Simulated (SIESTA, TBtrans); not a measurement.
# Transport through 5 atomic layers of ZnSe(001), Se-terminated, between Ag(100) leads (relaxed at zero bias, lead layers held), part 3 of 3

Which level of theory is enough for the transmission of 5 atomic layers of ZnSe(001), Se-terminated, between Ag(100) leads (relaxed at zero bias, lead layers held)? The current runs along the third cell vector; the first and last atoms are layers of the leads.

SIESTA 5.4.2 and TBtrans 5.4.2; PBE, numerical atomic orbitals (DZP), PseudoDojo norm-conserving files converted to PSML; other levels are named step by step (the session's first sound run).

So far. Step 3 (The electrode): SIESTA lists orbital radii in bohr. The longest on the lead's atoms, 6.90 bohr, is 3.65 Å, so two such orbitals overlap up to 7.30 Å; the nearest atoms of layers two apart are 10.58 Å apart. The projectors of the pseudopotentials let the Hamiltonian reach a little farther than the overlap. Step 4 (Self-consistent junction, 0 V, case PBE, DZP, periodic): This run is periodic; the leads' self-energies come in only at the next step.

## 5. Transmission at zero bias, case PBE, DZP, periodic

This step: PBE, numerical atomic orbitals (DZP), PseudoDojo norm-conserving files converted to PSML; Hamiltonian of the periodic cell between leads' self-energies (TBtrans 5.4.2).

T(E) comes from the Green function of the saved Hamiltonian with both leads attached, energy by energy.

TBT.fdf

```
TS.Voltage 0 eV
TBT.HS DEV.TSHS
%block TBT.k
  12 0 0 0.0
  0 12 0 0.0
  0 0 1 0.0
%endblock TBT.k
%block TBT.Contour.line
  from -1.02 eV to 1.02 eV
  delta 0.04 eV
  method mid-rule
%endblock TBT.Contour.line
TBT.T.Bulk true
TBT.DOS.Gf true
TBT.T.Eig 0
TBT.Elecs.Eta 0.0001 eV
%include DEV.fdf
```

Run with:

```bash
OMP_NUM_THREADS=1 mpirun -n 4 tbtrans TBT.fdf > periodic.tbt0.out
```

What it wrote:

```text
[set-up: chosen lines alone; mixer, timer, moment and ruler lines and repeats of a warning are left out throughout]
                           *  WELCOME TO TBtrans  *
reinit: Reading from file TBT.fdf
reinit: System Label: DEV
tbt: Number of transport k-points = 74
tbt: Electronic temperature (reference)             =  300.0000 K
tbt: No applied bias
tbt:           >> Electrodes <<
tbt: >> Left
tbt:   Chemical shift                               =    0.000000 eV
tbt:   Electronic temperature                       =  300.000000 K
tbt:   Electrode self-energy imaginary Eta          =  0.1000E-03 eV
tbt: >> Right
tbt:   Chemical shift                               =    0.000000 eV
tbt:   Electronic temperature                       =  300.000000 K
tbt:   Electrode self-energy imaginary Eta          =  0.1000E-03 eV
ts:              >> TBtrans contour <<
 Left principal cell is perfect!
 Right principal cell is perfect!
Region (15): [A]-device
  [ 9 -- 23 ]
  [ 1 -- 8 ]
  [ 9 -- 14 ]
  [ 24 -- 31 ]
  [ 17 -- 23 ]
Region (3): [TRI] device region
tbt: [memory] sum of electrode and sparse: 11.062 MB
tbt: Estimated file size of DEV.TBT.nc: 8.489 MB
[...]
Currents (ensure entire Fermi function window):
Left -> Right, V [V] / I [A]:  0.00000     V /  0.00000     A
Left -> Right, V [V] / P [W]:  0.00000     V /  0.00000     W
```

Run time: 6.6 min. Hardware: 4 MPI ranks of Arm Neoverse V1, shared host; peak memory 0.22 GiB.

Numbers from this step:

```yaml
transmission_at_the_fermi_level: 0.05981
open_channels_of_the_lead: 1.840
conductance: 0.05988 G₀
conductance_per_area: 2.69e13 S/m²
thermopower: 1.676 μV/K
```

One spin. The transmission by energy, zero at the Fermi level:

| energy (eV) | transmission |
| --- | --- |
| -1.000 | 0.165 |
| -0.880 | 0.118 |
| -0.800 | 0.158 |
| -0.760 | 0.139 |
| -0.640 | 0.146 |
| -0.520 | 0.0814 |
| -0.400 | 0.0717 |
| -0.280 | 0.0663 |
| -0.160 | 0.0628 |
| -0.040 | 0.0604 |
| 0.000 | 0.0598 |
| 0.040 | 0.0593 |
| 0.160 | 0.0583 |
| 0.280 | 0.0606 |
| 0.400 | 0.0642 |
| 0.520 | 0.0677 |
| 0.640 | 0.0718 |
| 0.760 | 0.0768 |
| 0.880 | 0.0838 |
| 1.000 | 0.0938 |

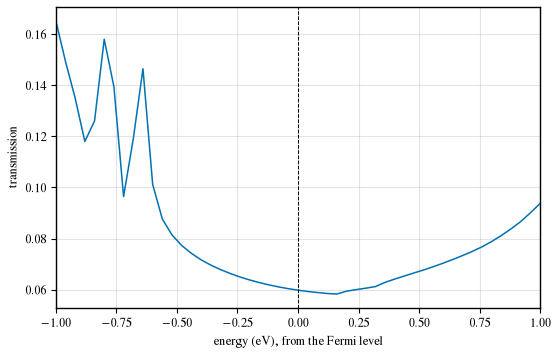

Transmission, plotted against energy.

At the mean Fermi level; k in fractions of b1, b2. Transmission by k, the first 40 of 74 rows:

| k1 | k2 | weight | t |
| --- | --- | --- | --- |
| -0.4167 | 0 | 0.01389 | 0.1991 |
| -0.3333 | 0 | 0.01389 | 0.1801 |
| -0.25 | 0 | 0.01389 | 0.1699 |
| -0.1667 | 0 | 0.01389 | 0.02489 |
| -0.08333 | 0 | 0.01389 | 0.2199 |
| 0 | 0 | 0.006944 | 0.423 |
| 0.5 | 0 | 0.006944 | 0.2054 |
| -0.4167 | 0.08333 | 0.01389 | 0.1243 |
| -0.3333 | 0.08333 | 0.01389 | 0.1097 |
| -0.25 | 0.08333 | 0.01389 | 0.09466 |
| -0.1667 | 0.08333 | 0.01389 | 0.006723 |
| -0.08333 | 0.08333 | 0.01389 | 0.1033 |
| 0 | 0.08333 | 0.01389 | 0.2205 |
| 0.08333 | 0.08333 | 0.01389 | 0.1033 |
| 0.1667 | 0.08333 | 0.01389 | 0.006723 |
| 0.25 | 0.08333 | 0.01389 | 0.09466 |
| 0.3333 | 0.08333 | 0.01389 | 0.1097 |
| 0.4167 | 0.08333 | 0.01389 | 0.1243 |
| 0.5 | 0.08333 | 0.01389 | 0.1313 |
| -0.4167 | 0.1667 | 0.01389 | 0.02964 |
| -0.3333 | 0.1667 | 0.01389 | 0.02592 |
| -0.25 | 0.1667 | 0.01389 | 0.01652 |
| -0.1667 | 0.1667 | 0.01389 | 2.25e-4 |
| -0.08333 | 0.1667 | 0.01389 | 0.006724 |
| 0 | 0.1667 | 0.01389 | 0.02504 |
| 0.08333 | 0.1667 | 0.01389 | 0.006724 |
| 0.1667 | 0.1667 | 0.01389 | 2.25e-4 |
| 0.25 | 0.1667 | 0.01389 | 0.01652 |
| 0.3333 | 0.1667 | 0.01389 | 0.02592 |
| 0.4167 | 0.1667 | 0.01389 | 0.02964 |
| 0.5 | 0.1667 | 0.01389 | 0.03396 |
| -0.4167 | 0.25 | 0.01389 | 5.87e-4 |
| -0.3333 | 0.25 | 0.01389 | 0.001509 |
| -0.25 | 0.25 | 0.01389 | 6.87e-5 |
| -0.1667 | 0.25 | 0.01389 | 0.01646 |
| -0.08333 | 0.25 | 0.01389 | 0.09298 |
| 0 | 0.25 | 0.01389 | 0.1669 |
| 0.08333 | 0.25 | 0.01389 | 0.09298 |
| 0.1667 | 0.25 | 0.01389 | 0.01646 |
| 0.25 | 0.25 | 0.01389 | 6.87e-5 |

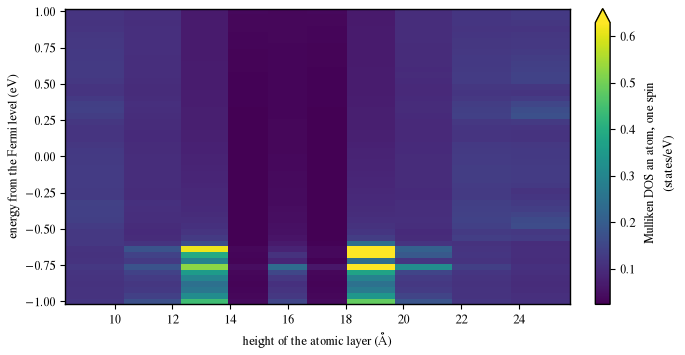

Mulliken DOS an atom, one spin over height of the atomic layer and energy from the Fermi level.

One spin. Open channels of the lead against energy, zero at the Fermi level:

| energy (eV) | open channels of the lead |
| --- | --- |
| -1.000 | 1.53 |
| -0.880 | 1.56 |
| -0.760 | 1.67 |
| -0.640 | 1.67 |
| -0.520 | 1.70 |
| -0.400 | 1.76 |
| -0.280 | 1.78 |
| -0.160 | 1.84 |
| -0.040 | 1.84 |
| 0.000 | 1.84 |
| 0.040 | 1.84 |
| 0.160 | 1.78 |
| 0.280 | 1.92 |
| 0.400 | 1.98 |
| 0.520 | 1.92 |
| 0.640 | 1.92 |
| 0.760 | 1.92 |
| 0.880 | 1.98 |
| 1.000 | 1.92 |

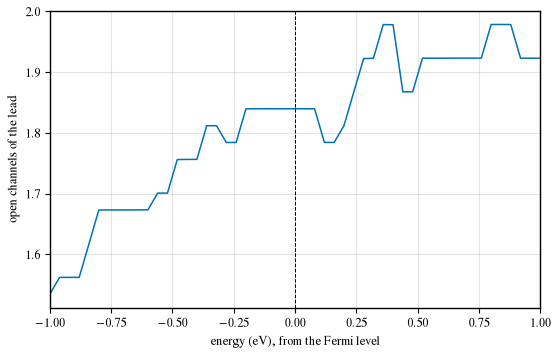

Open channels of the lead, plotted against energy.

One spin; device region. Density of states, device against energy, zero at the Fermi level; read off at these points:

```csv
energy (eV),"density of states, device (states/eV)"
-1.000,2.53
-0.880,1.77
-0.760,3.84
-0.640,2.98
-0.520,1.45
-0.400,1.55
-0.280,1.40
-0.160,1.43
-0.040,1.41
0.000,1.39
0.040,1.38
0.160,1.30
0.280,1.50
0.320,1.51
0.400,1.37
0.520,1.40
0.640,1.40
0.760,1.36
0.880,1.33
1.000,1.36
```

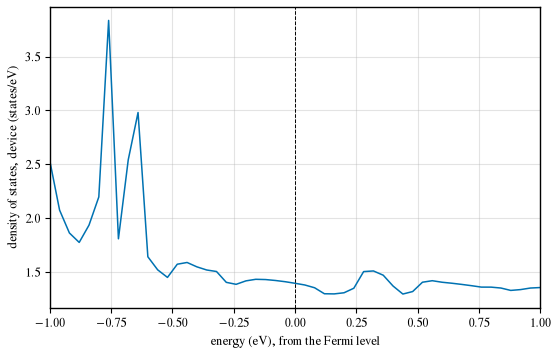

Density of states, device, plotted against energy.

The conductance is 0.0599 G0. The thermopower is positive, since T(E) falls through the Fermi level. By hand: With G0 = 2e²/h = 77.48 µS, G = 0.0599 × 77.48 µS = 4.64 µS, a resistance of 216 kΩ a cell. Mott's formula S = −(π²k²T/3e) d ln T/dE has the factor 7.33 µV/K × eV at 300 K; T(−0.05 eV) = 0.06057 and T(+0.05 eV) = 0.05920 give a slope of -0.229 per eV and S ≈ 1.68 µV/K, against 1.68 from the full integral. Per area that is a resistance of 0.0371 Ω µm².

## 6. The junction at zero bias, case basis SZP

This step: PBE, numerical atomic orbitals (SZP), PseudoDojo norm-conserving files converted to PSML; periodic run of the junction (SIESTA 5.4.2).

Changed here: basis SZP. A smaller basis is cheaper as a rule and a larger one more complete; the conductance shows what that is worth. The electrode was run again at this level first.

DEV.fdf

```
SystemLabel DEV
NumberOfAtoms 31
NumberOfSpecies 3
%block ChemicalSpeciesLabel
  1 47 Ag
  2 34 Se
  3 30 Zn
%endblock ChemicalSpeciesLabel
LatticeConstant 1.0 Ang
%block LatticeVectors
  4.150000 0.000000 0.000000
  0.000000 4.150000 0.000000
  0.000000 0.000000 34.072025
%endblock LatticeVectors
AtomicCoordinatesFormat Ang
%block AtomicCoordinatesAndAtomicSpecies
  0.000000 0.000000 1.037500 1
  2.075000 2.075000 1.037500 1
  2.075000 0.000000 3.112500 1
  0.000000 2.075000 3.112500 1
  0.000000 0.000000 5.187500 1
  2.075000 2.075000 5.187500 1
  2.075000 0.000000 7.262500 1
  0.000000 2.075000 7.262500 1
  -0.000000 -0.000000 9.299968 1
  2.075000 2.075000 9.304204 1
  2.075000 0.000000 11.269551 1
  -0.000000 2.075000 11.443450 1
  0.000000 0.000000 13.242158 2
  2.075000 -0.000000 14.644189 3
  2.075000 2.075000 15.996858 2
  -0.000000 2.075000 17.343516 3
  -0.000000 -0.000000 18.757587 2
  2.075000 0.000000 20.556711 1
  0.000000 2.075000 20.730157 1
  0.000000 0.000000 22.702283 1
  2.075000 2.075000 22.698672 1
  2.075000 -0.000000 24.750966 1
  -0.000000 2.075000 24.752436 1
  0.000000 0.000000 26.809525 1
  2.075000 2.075000 26.809525 1
  2.075000 0.000000 28.884525 1
  0.000000 2.075000 28.884525 1
  0.000000 0.000000 30.959525 1
  2.075000 2.075000 30.959525 1
  2.075000 0.000000 33.034525 1
  0.000000 2.075000 33.034525 1
%endblock AtomicCoordinatesAndAtomicSpecies
XC.Functional GGA
XC.Authors PBE
PAO.BasisSize SZP
PAO.EnergyShift 0.01 Ry
PAO.SplitNorm 0.15
Mesh.Cutoff 300 Ry
ElectronicTemperature 300 K
Spin non-polarized
MaxSCFIterations 200
SCF.MustConverge true
SCF.DM.Tolerance 0.0001
SCF.H.Tolerance 0.001 eV
SCF.Mixer.Method Pulay
SCF.Mixer.Weight 0.05
SCF.Mixer.History 10
WriteMullikenPop 1
%block kgrid.MonkhorstPack
  6 0 0 0.0
  0 6 0 0.0
  0 0 2 0.0
%endblock kgrid.MonkhorstPack
%block TS.Elecs
  Left
  Right
%endblock TS.Elecs
%block TS.Elec.Left
  HS ELEC.TSHS
  DM-init bulk
  chemical-potential Left
  semi-inf-direction -A3
  electrode-position 1
  bulk true
  Eta 0.0001 eV
  Out-of-core true
  tbt.Out-of-core false
%endblock TS.Elec.Left
%block TS.Elec.Right
  HS ELEC.TSHS
  DM-init bulk
  chemical-potential Right
  semi-inf-direction +A3
  electrode-position end -1
  bulk true
  Eta 0.0001 eV
  Out-of-core true
  tbt.Out-of-core false
%endblock TS.Elec.Right
%block TS.ChemPots
  Left
  Right
%endblock TS.ChemPots
%block TS.ChemPot.Left
  mu V/2
  contour.eq
    begin
      C-Left
      T-Left
    end
%endblock TS.ChemPot.Left
%block TS.Contour.C-Left
  part circle
  from -150.0 eV + V/2 to -10 kT + V/2
  points 40
  method g-legendre
%endblock TS.Contour.C-Left
%block TS.Contour.T-Left
  part tail
  from prev to inf
  points 10
  method g-fermi
%endblock TS.Contour.T-Left
%block TS.ChemPot.Right
  mu -V/2
  contour.eq
    begin
      C-Right
      T-Right
    end
%endblock TS.ChemPot.Right
%block TS.Contour.C-Right
  part circle
  from -150.0 eV - V/2 to -10 kT - V/2
  points 40
  method g-legendre
%endblock TS.Contour.C-Right
%block TS.Contour.T-Right
  part tail
  from prev to inf
  points 10
  method g-fermi
%endblock TS.Contour.T-Right
TS.Elecs.Neglect.Principal true
TS.Contours.Eq.Pole 2.5 eV
%block TS.Contours.nEq
  neq
%endblock TS.Contours.nEq
%block TS.Contour.nEq.neq
  part line
  from -|V|/2 - 5 kT to |V|/2 + 5 kT
  delta 0.02 eV
  method mid-rule
%endblock TS.Contour.nEq.neq
Diag.ParallelOverK true
SaveElectrostaticPotential true
DM.UseSaveDM true
SolutionMethod diagon
TS.HS.Save true
```

Run with:

```bash
OMP_NUM_THREADS=1 mpirun -n 4 siesta DEV.fdf > szp.scf0.out
```

What it wrote:

```text
[...]
initatomlists: Number of atoms, orbitals, and projectors:     31   406   558
siesta: k-grid: Number of k-points = 46
Attempting to read DM from file... Failed...
InitMesh: MESH = 48 x 48 x 360 = 829440
[...]
iscf     Eharris(eV)        E_KS(eV)     FreeEng(eV)     dDmax    Ef(eV) dHmax(eV)
[...]
scf:   24  -130904.092773  -130904.092773  -130904.110260  0.000037 -2.222007  0.001050
   scf:   25  -130904.092772  -130904.092773  -130904.110260  0.000021 -2.222077  0.001095
   scf:   26  -130904.092772  -130904.092772  -130904.110260  0.000012 -2.222114  0.001020
   scf:   27  -130904.092772  -130904.092772  -130904.110260  0.000018 -2.222172  0.000904
[...]
SCF Convergence by DM+H criterion
max |DM_out - DM_in|         :     0.0000181671
max |H_out - H_in|      (eV) :     0.0009041058
SCF cycle converged after 27 iterations
siesta:         Total = -130904.092772
siesta:         Fermi =      -2.222172
Job completed
```

It took 2 min on 4 MPI ranks; peak memory 1.1 GiB.

This step gave:

```
free energy  : -130904.1103 eV
Fermi energy : -2.222 eV
orbitals     : 406
lead step    : -0.01892 eV
```

Counted from each run's Fermi level, the end layer's on-site energies lie 0.019 eV from those of the bulk electrode, a small step on average. The largest force on an atom between the electrode layers is 0.30 eV/Å.

## 7. Transmission at zero bias, case basis SZP

This step: PBE, numerical atomic orbitals (SZP), PseudoDojo norm-conserving files converted to PSML; Hamiltonian of the periodic cell between leads' self-energies (TBtrans 5.4.2).

TBT.fdf is that of step 5.

Run with:

```bash
OMP_NUM_THREADS=1 mpirun -n 4 tbtrans TBT.fdf > szp.tbt0.out
```

What it wrote:

```text
[set-up: chosen lines alone; mixer, timer, moment and ruler lines and repeats of a warning are left out throughout]
                           *  WELCOME TO TBtrans  *
reinit: Reading from file TBT.fdf
reinit: System Label: DEV
tbt: Number of transport k-points = 74
tbt: Electronic temperature (reference)             =  300.0000 K
tbt: No applied bias
tbt:           >> Electrodes <<
tbt: >> Left
tbt:   Chemical shift                               =    0.000000 eV
tbt:   Electronic temperature                       =  300.000000 K
[...]
tbt:   Electronic temperature                       =  300.000000 K
tbt:   Electrode self-energy imaginary Eta          =  0.1000E-03 eV
ts:              >> TBtrans contour <<
 Left principal cell is perfect!
 Right principal cell is perfect!
Region (15): [A]-device
  [ 9 -- 23 ]
  [ 1 -- 8 ]
  [ 9 -- 14 ]
  [ 24 -- 31 ]
  [ 17 -- 23 ]
Region (3): [TRI] device region
tbt: [memory] sum of electrode and sparse: 6.771 MB
tbt: Estimated file size of DEV.TBT.nc: 5.896 MB
[...]
Currents (ensure entire Fermi function window):
Left -> Right, V [V] / I [A]:  0.00000     V /  0.00000     A
Left -> Right, V [V] / P [W]:  0.00000     V /  0.00000     W
```

Wall time 2.1 min (4 MPI ranks); peak memory 0.2 GiB.

This step gave:

| Item | Value |
| --- | --- |
| transmission at the Fermi level | 0.04373 |
| conductance | 0.04378 G₀ |
| conductance per area | 1.97e13 S/m² |
| thermopower | 3.308 μV/K |

One spin. The transmission by energy, zero at the Fermi level:

```csv
energy (eV),transmission
-1.000,0.141
-0.920,0.115
-0.840,0.141
-0.800,0.125
-0.720,0.116
-0.680,0.131
-0.600,0.0759
-0.520,0.0648
-0.400,0.0565
-0.320,0.0528
-0.200,0.0486
-0.120,0.0464
0.000,0.0437
0.120,0.0416
0.200,0.0405
0.320,0.0406
0.400,0.0410
0.480,0.0409
0.600,0.0411
0.720,0.0415
0.800,0.0421
0.880,0.0432
1.000,0.0457
```

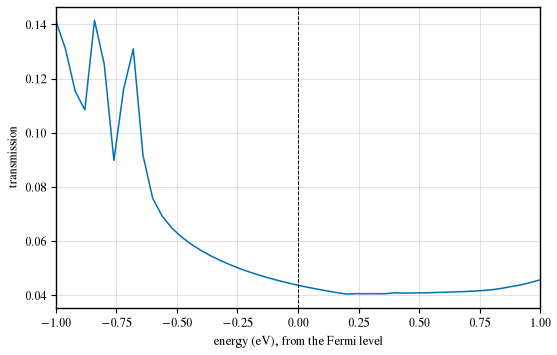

Transmission, plotted against energy.

The conductance is 0.0438 G0, 27 % under that of the case PBE, DZP, periodic. The thermopower is positive, since T(E) falls through the Fermi level. Per area that is a resistance of 0.0508 Ω µm².

## 8. Levels compared

This step: transmission of one junction over levels of basis, functional and code, with cost (SIESTA post-processed).

The levels are set side by side. They share one geometry, unless a row names other leads, so they differ by the settings that each row names.

Times from shared hosts. Ladder, by row:

| level | program | T at E_F, sum over listed spins | conductance (G0) | r.m.s. of T(E) from the first row | core-minutes, all zero-bias steps |
| --- | --- | --- | --- | --- | --- |
| PBE, DZP, periodic | TBtrans | 0.05981 | 0.05988 | 0 | 45.76 |
| basis SZP | TBtrans | 0.04373 | 0.04378 | 0.02634 | 17.36 |

1e-10 stands for smaller values and for energies where a level's lead has no channel. Table of transmission by energy, zero at the Fermi level:

```csv
energy (eV),"PBE, DZP, periodic",basis SZP
-1.000,0.165,0.141
-0.840,0.126,0.141
-0.800,0.158,0.125
-0.680,0.119,0.131
-0.640,0.146,0.0917
-0.600,0.101,0.0759
-0.400,0.0717,0.0565
-0.200,0.0638,0.0486
0.000,0.0598,0.0437
0.200,0.0594,0.0405
0.400,0.0642,0.0410
0.600,0.0704,0.0411
0.800,0.0789,0.0421
1.000,0.0938,0.0457
```

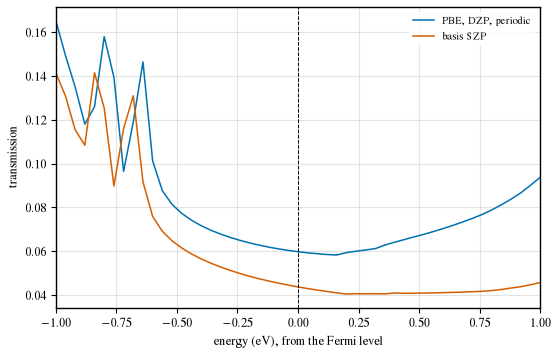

Transmission, plotted against energy.

## 9. Summary of results

| Quantity | Value |
| --- | --- |
| conductance, PBE, DZP, periodic | 0.0599 G₀ |
| conductance, basis SZP | 0.0438 G₀ |
| largest force component left on a free atom in the relaxation shown, at its settings | 0.0949 eV/Å |

The conductance is 0.0599 G0 by PBE, DZP, periodic and spans 0.0438 (basis SZP) to 0.0599 G0 (PBE, DZP, periodic) over the 2 levels of the ladder counted here; side tests aren't counted. So the choice matters moderately. In the case PBE, DZP, periodic the junction passes 3.3 % of what the lead's channels allow. Among rungs that give a conductance the cost spans 17 to 46 core-minutes on shared hosts, where costs within about 30 % count as alike and the number of cycles enters too; no other level comes within 10 % of the conductance by PBE, DZP, periodic. The transverse mesh and the energy step were not refined, so the conductance is not shown to be converged. The barrier is strained to the lead's lattice, with one termination and registry; semilocal functionals give it too small a gap. Of the session's 8 records, 1 is not shown: repeated electrode runs and relaxations, cycles of the same form as earlier ones, some side tests of settings, or summaries that rest on unsound runs.

[Logs are printed without paths, hosts, clocks, repeated set-up lines and the standing remarks that a program may print on its own settings, such as how far it seeks lower states.]

[Hosts, paths, dates, database ids (printed as entryN), source tags and the programs' standing remarks are cut or masked in the printed files.]

[The hand estimate by Mott's formula is printed only where it lies within 25 % of the full integral.]
